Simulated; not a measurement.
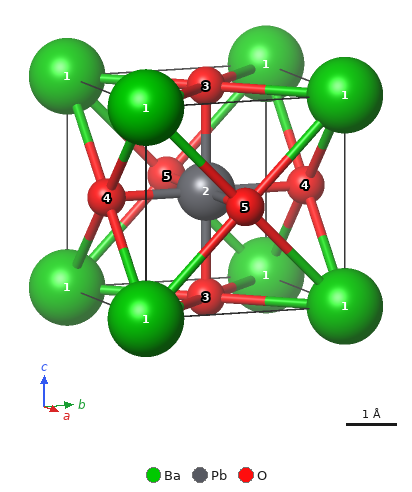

**Figure 1.** The input geometry (ball-and-stick view of the cell of the calculation, seen slightly off an axis; atoms are numbered from 1 in the order of the input).

Single-point calculation, with input and output: BaPbO₃

The run: single-point calculation of BaPbO₃ (5 atoms in the cell). Method and program: DFT r2SCAN, scalar-relativistic, plane waves, PAW, no spin polarisation.

Figures and captions count atoms from 1; the log counts them from 0 in places.

### Input
```yaml
crystal:
  lattice:
    - [4.3504144389, 0.0, 0.0]
    - [0.0, 4.3504144389, 0.0]
    - [0.0, 0.0, 4.3504144389]
  atoms:
    - { symbol: Ba, position: [0.0, 0.0, 0.0] }
    - { symbol: Pb, position: [0.5, 0.5, 0.5] }
    - { symbol: O, position: [0.5, 0.5, 0.0] }
    - { symbol: O, position: [0.5, 0.0, 0.5] }
    - { symbol: O, position: [0.0, 0.5, 0.5] }
basis:
  ecutwfc: 500
kpoints:
  mp_grid: { grid: [4, 4, 4] }
hamiltonian:
  xc: r2scan
scf:
  occupations: { method: gaussian, width: 0.05 }
output:
  forces: true
  stress: true
  eigenvalues: true
```

Machine: 2 threads of Intel Xeon @ 2.50GHz (Skylake/Cascade Lake), 189 GiB of memory available, shared host.

Launched with:
```bash
dft run input.yaml --threads 2 --pin off --max-ram 5120MiB --backend cpu --events-out ev --progress --plain --runs-dir out
```

### What the program printed
```
Engine: dft, x86_64-unknown-linux-gnu
Pseudopotentials: kind: paw
Pseudopotential: Ba, paw, valence charge 10, recommended cutoff 500 eV (meta_gga), Ba.paw
Pseudopotential: Pb, paw, valence charge 14, recommended cutoff 500 eV (meta_gga), Pb.paw
Pseudopotential: O, paw, valence charge 6, recommended cutoff 500 eV (meta_gga), O.paw
Functional definition: r2SCAN
  parameter k0 = 0.174
  parameter k1 = 0.065
  parameter a1 = 4.9479
  exchange = r2scan_x(k0 = k0, k1 = k1, a1 = a1)
  correlation = r2scan_c
Crystal: 5 atoms, lattice volume = 82.336 Å³
Basis set: ecut = 500 eV, 2103 PW (Γ), exchange–correlation on 128×128×128 points (64 copies of the dense FFT grid, shifted against one another)
Bands: 26, of which v1, the nominal top of the filled ones, is band 21 counted from 1 (20 counted from 0)
Symmetry: 48 space group operations
Space group: Pm-3m (ITA 221), of the structure as read, at distance tolerance 4.4e-5 Å
k-points: 10 of 64
Non-local potential: Ba, projectors of the file, l = 0: 3, l = 1: 2, l = 2: 2, l = 3: 2
Non-local potential: Pb, projectors of the file, l = 0: 2, l = 1: 2, l = 2: 2, l = 3: 2
Non-local potential: O, projectors of the file, l = 0: 2, l = 1: 2, l = 2: 1
PAW form: soft (Blöchl's): semilocal exchange-correlation on the pseudo side does not see the compensation charge
PAW frozen core: Ba, regenerated for the run's functional (the file was generated under x = pbe(κ = 0.804, μ = 0.2195149727645171), c = pbe(β = 0.06672455060314922))
PAW frozen core: Pb, regenerated for the run's functional (the file was generated under x = pbe(κ = 0.804, μ = 0.2195149727645171), c = pbe(β = 0.06672455060314922))
PAW frozen core: O, regenerated for the run's functional (the file was generated under x = pbe(κ = 0.804, μ = 0.2195149727645171), c = pbe(β = 0.06672455060314922))
PAW one-centre angular grid: Ba, 302 points (default); XC on 160 Gauss nodes
PAW one-centre angular grid: Pb, 590 points (default); XC on 160 Gauss nodes
PAW one-centre angular grid: O, 302 points (default); XC on 160 Gauss nodes
Initial density: superposition of atomic densities (neutral atoms: chi_scale 0, normalization atom), corrected by the library's trained network
Initial wavefunctions: pseudopotential atomic-orbital guess
Functional: x = r2scan, c = r2scan; τ floored in thin density (d = 2e-4 eV/Å³)
SCF iter   1: F=—  HF=-19592.626807 eV  |F-HF|=—  |Δ(HF+E_count)|=         —  Δρ=9.96e-3  dr2=7.25e-2  dr2_τ=1.37e-1  ethr=1.77e-3  ⟨swp⟩=9.5  Hψ=1589  notcnv=0
preconditioner: auto → Resta (q_TF=auto, 2.439 Å⁻¹)  ε∞=3.6  [insulator: Δε(μ)=1.253 eV  Ē_g=16.453 eV  σ=0.050 eV  W_gap=0.88  n_scr=18 (ndim 8)  ℏωp=26.5 eV  f_vac=0.002  D(μ)=1.59/eV (n_scr^D=6)  ε∞_Penn≈3.6]
SCF iter   2: F=—  HF=-19592.717928 eV  |F-HF|=—  |Δ(HF+E_count)|=   9.11e-2  Δρ=5.36e-3  dr2=1.31e-2  dr2_τ=1.58e-3  ethr=1.73e-4  ⟨swp⟩=2.9  Hψ=586  notcnv=0  defer=9
SCF iter   3: F=—  HF=-19592.715131 eV  |F-HF|=—  |Δ(HF+E_count)|=   2.80e-3  Δρ=1.39e-3  dr2=1.84e-3  dr2_τ=2.57e-4  ethr=3.11e-5  ⟨swp⟩=2.0  Hψ=417  notcnv=0  defer=9
SCF iter   4: F=—  HF=-19592.714781 eV  |F-HF|=—  |Δ(HF+E_count)|=   3.51e-4  Δρ=4.29e-4  dr2=8.25e-5  dr2_τ=1.42e-5  ethr=4.38e-6  ⟨swp⟩=2.7  Hψ=434  notcnv=0  defer=9
SCF iter   5: F=—  HF=-19592.714818 eV  |F-HF|=—  |Δ(HF+E_count)|=   3.74e-5  Δρ=8.82e-5  dr2=7.95e-6  dr2_τ=4.82e-7  ethr=1.97e-7  ⟨swp⟩=3.0  Hψ=519  notcnv=0  defer=9
SCF iter   6: F=—  HF=-19592.714819 eV  |F-HF|=—  |Δ(HF+E_count)|=   5.67e-7  Δρ=1.52e-5  dr2=1.54e-7  dr2_τ=8.63e-9  ethr=1.89e-8  ⟨swp⟩=2.9  Hψ=472  notcnv=0  defer=9
SCF iter   7: F=-19592.714819 eV  HF=-19592.714819 eV  |F-HF|=2.86e-9  |Δ(HF+E_count)|=   5.94e-8  Δρ=2.74e-6  dr2=8.01e-9  dr2_τ=8.36e-10  ethr=2.38e-10  ⟨swp⟩=12.3  Hψ=1491  notcnv=0
SCF 1 converged in 7 iterations: F = -19592.714819 eV  dr2 = 8.01e-9
  greatest PAW one-centre occupation: 0.985 electrons in one spin orbital (limit 2), on the Pb atom at site 1 (counted from 0), in its partial waves of l = 2
```

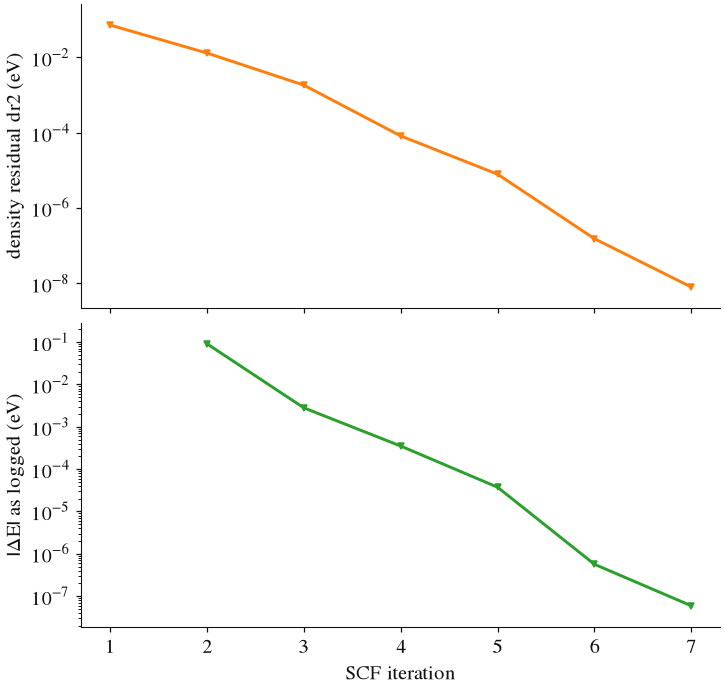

**Figure 2.** Convergence of the self-consistent field: density residual dr2 and size of the energy change against the SCF iteration. The residual falls at every step.

```
SCF converged after 7 iterations
Free energy (F): -19592.714819 eV
Harris-Foulkes:  -19592.714819 eV  (|F-HF|=2.86e-9)
Internal energy: -19592.712818 eV  (E = F + TS)
E sigma→0 (E₀):  -19592.713818 eV
Entropy (-TS):   -0.002001 eV (-0.400 meV/atom)
Fermi energy:    8.257600 eV
--- Per-component energies (eV) ---
  E_band       = -67.290000
  E_kinetic    = 984.996552
  E_local      = -2409.389056  (includes V_loc(G=0)·N_el)
  E_nonlocal   = 554.742944
  E_hartree    = 939.035146
  E_xc         = -581.012141
  E_vxc        = -603.738195  (∫ρ·V_xc dr)
  E_paw        = -16178.058582  (= ΣΔE_a)
  E_vpaw       = -509.688617  (= ΣTr[D̂ρ^β])
  E_aug_tail   = 0.002732  (compensation charges beyond the density's cutoff)
  E_vtau       = 37.709327  (kinetic-family band-sum trace: ∫τ·v_τ [+ j·A + Jᵃ·Aᵃ] dr)
  E_ewald      = -2903.970508
  E_core_change = 0.940096  (= ΣΔE_core)
  E_smearing   = -0.002001  (= −TS)
  E_closure    = 0.000000  (closes the sum)
  Σ components = -19592.714819   (vs F -19592.714819, Δ=0.00e0)
--- Forces (eV/Å), atoms counted from 1 ---
  atom   1  Ba    -0.00000000     0.00000000     0.00000000
  atom   2  Pb     0.00000000     0.00000000    -0.00000000
  atom   3  O      0.00000000    -0.00000000    -0.00000000
  atom   4  O      0.00000000    -0.00000000     0.00000000
  atom   5  O      0.00000000     0.00000000     0.00000000
  max |Σ_I F_I| component: 2.30e-29 eV/Å
--- Stress (GPa, compression-positive) ---
       -4.497709       0.000000       0.000000
        0.000000      -4.497709       0.000000
        0.000000       0.000000      -4.497709
  P = ⅓ Tr σ = -4.4977 GPa (-44.977 kbar)
--- Band table (eV; the first three rows and the last of 10) ---
  k-point 0: bands = ["-17.9043", "-10.0953", "-10.0953", "-9.9049", "-7.3482", "-7.3482", "-7.3482", "-5.2850", "-5.2850", "-2.6374", "-2.6374", "-2.6374", "4.2437", "4.2437", "4.2437", "6.5041", "7.3056", "7.3056", "7.3056", "7.6396", "7.6396", "7.6396", "13.4567", "13.4567", "15.2790", "15.7321"]
  k-point 1: bands = ["-17.8871", "-10.0912", "-10.0498", "-9.5785", "-7.3673", "-7.3673", "-7.3476", "-6.1062", "-5.2823", "-2.5845", "-2.5845", "-2.5589", "3.4973", "4.2484", "4.2484", "6.5067", "7.0471", "7.2294", "7.2294", "7.5336", "7.5336", "9.4490", "14.1517", "14.2303", "15.8305", "16.2191"]
  k-point 2: bands = ["-17.8696", "-10.0954", "-10.0871", "-8.8720", "-7.3862", "-7.3862", "-7.3471", "-7.1721", "-5.2796", "-2.5305", "-2.5305", "-2.5067", "3.1382", "4.2393", "4.2393", "6.2605", "6.8191", "7.2159", "7.2159", "7.3944", "7.3944", "11.6070", "14.9156", "15.0408", "15.9411", "16.6798"]
  k-point 9: bands = ["-17.8213", "-8.8819", "-8.8819", "-8.8819", "-7.7483", "-7.7483", "-7.4287", "-7.4287", "-7.4287", "-2.8553", "-2.8553", "-2.8553", "-0.8144", "6.8281", "6.8281", "6.8281", "8.1591", "8.1591", "8.1591", "8.2156", "8.2156", "13.5707", "13.5707", "13.5707", "15.1207", "17.4586"]
```

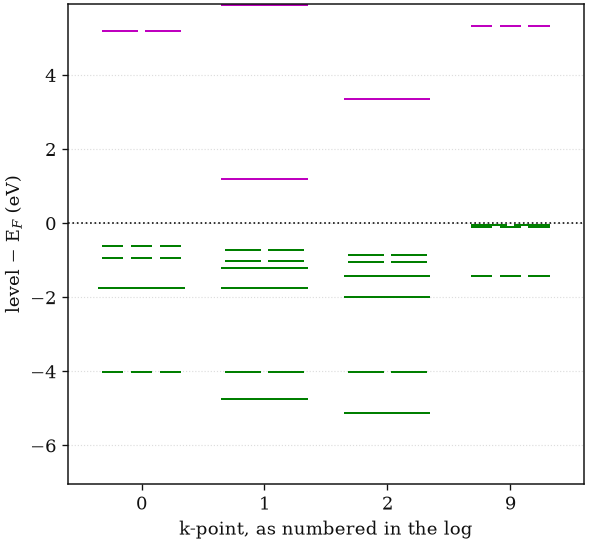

**Figure 3.** Kohn–Sham levels near the Fermi level (dotted) at the few k-points that the log prints; levels within 0.02 eV of each other stand side by side. The system is metallic on the full mesh.

### Summary

```json
{"quantity": "outcome", "value": "converged"}
{"quantity": "space group (tolerance 0.01 Å)", "value": "Pm-3m (221)"}
{"quantity": "electrons treated", "value": "42"}
{"quantity": "free energy", "value": "−19592.7148 eV"}
{"quantity": "Fermi energy", "value": "8.258 eV"}
{"quantity": "gap on the k-point mesh", "value": "none (metallic)"}
{"quantity": "pressure", "value": "−4.50 GPa"}
{"quantity": "largest force (length of the vector)", "value": "under 0.001 eV/Å"}
{"quantity": "wall time", "value": "12 s (CPU time 9.5 s)"}
{"quantity": "peak memory", "value": "0.52 GiB"}
```

### Notes

Spin–orbit coupling is left out, which matters for Pb.
